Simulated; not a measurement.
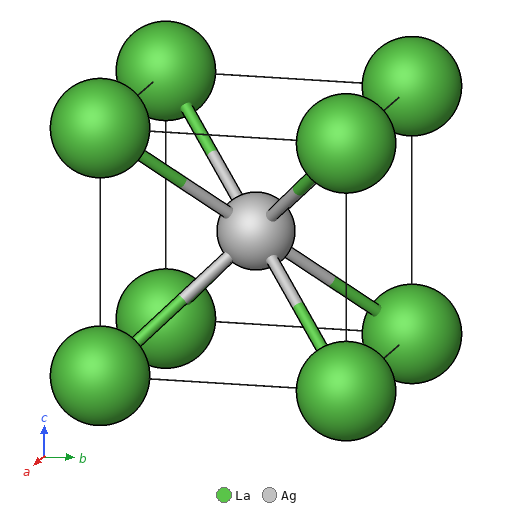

System: a slab cut from LaAg (slab content La₄Ag₄), space group Pm-3m (No. 221) (cell built by us, not taken from a database). The picture shows the bulk cell.

Starting cell:
```yaml
crystal:
  lattice:
    - [3.83060, 0.00000, 0.00000]
    - [0.00000, 3.83060, 0.00000]
    - [0.00000, 0.00000, 3.83060]
  atoms:
    - { symbol: La, position: [0.00000, 0.00000, 0.00000] }
    - { symbol: Ag, position: [0.50000, 0.50000, 0.50000] }
```

Input of one of the runs behind the figure:
```
crystal:
  lattice:
    - [3.8306450249, 0.0, 0.0]
    - [0.0, 5.4173501468, 0.0]
    - [0.0, 0.0, 23.1260252202]
  atoms:
    - { symbol: La, position: [0.0, 0.5, 0.3243099464] }
    - { symbol: Ag, position: [0.5, 0.0, 0.3243099464] }
    - { symbol: La, position: [0.0, 0.0, 0.4414366488] }
    - { symbol: Ag, position: [0.5, 0.5, 0.4414366488] }
    - { symbol: La, position: [0.0, 0.5, 0.5585633512] }
    - { symbol: Ag, position: [0.5, 0.0, 0.5585633512] }
    - { symbol: La, position: [0.0, 0.0, 0.6756900536] }
    - { symbol: Ag, position: [0.5, 0.5, 0.6756900536] }
basis:
  ecutwfc: 420
kpoints:
  mp_grid: { grid: [9, 7, 1] }
hamiltonian:
  xc: pbe
scf:
  occupations: { method: gaussian, width: 0.1 }
output:
  forces: true
  eigenvalues: true
  write_density: true
  write_potential: true
  elf: true
  volumetric_format: npy
relax:
  adjacent_minimum: "off"
  f_tol: 0.02
  max_steps: 60
efield:
  axis: 3
  dipole_correction: true
  ramp_width: 0.04
```

Run as:
```bash
dft run input.yaml --threads 4 --pin off --max-ram 10240MiB --backend cpu --events-out ev --progress --plain --runs-dir out
```

Calculation: spacing and rumpling of the atomic planes of a slab cut from the relaxed bulk cell along the Miller plane (conventional indices), bottom to top, after all atoms relax, plane waves with PAW datasets, Γ-centred k mesh. Level: PBE, no spin polarisation.

```tsv
setting	value
space group in which the indices count	221
Miller index h	1
Miller index k	1
Miller index l	0
top plane	LaAg
bottom plane	LaAg
planes	4
surface cell	(1, 1)
slab thickness as cut	8.13 Å
vacuum	15 Å
surface area	20.75 Å²
surface a	3.831 Å
surface b	5.417 Å
surface angle	90 °
slab atoms	8
wave cutoff	420 eV
k mesh	9×7×1
occupations	Gaussian
smearing width	0.1 eV
boundary	dipole corrected
```

What does the calculation give for the spacing change of each pair of planes? The cases: 1–2; 2–3; 3–4.

1–2 gives −0.177 Å, 3–4 −0.177 Å and 2–3 0.086 Å. The spacing to next, in Å, is 2.531 for 1–2, 2.794 for 2–3 and 2.531 for 3–4.

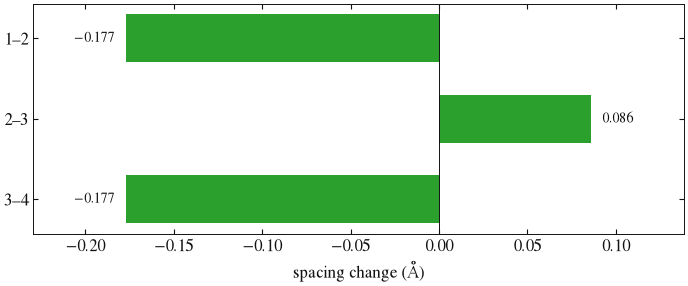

Limits of the calculation: f shell without a Hubbard U; k mesh lowers the symmetry in the bulk run; no spin-orbit coupling, which matters for these elements; the slab's middle relaxes too; xc potential rough in thin density.

Wall-clock times: PBE cell relaxation (2 atoms), 7.7 s; PBE single point (2 runs, 2 to 8 atoms), 3.5 to 36 s each; PBE relaxation (8 atoms), 3.9 min. They ran on 4 threads of Arm Neoverse V2. This isn't a like-for-like benchmark. The hosts were shared with other jobs. The program was a development build.
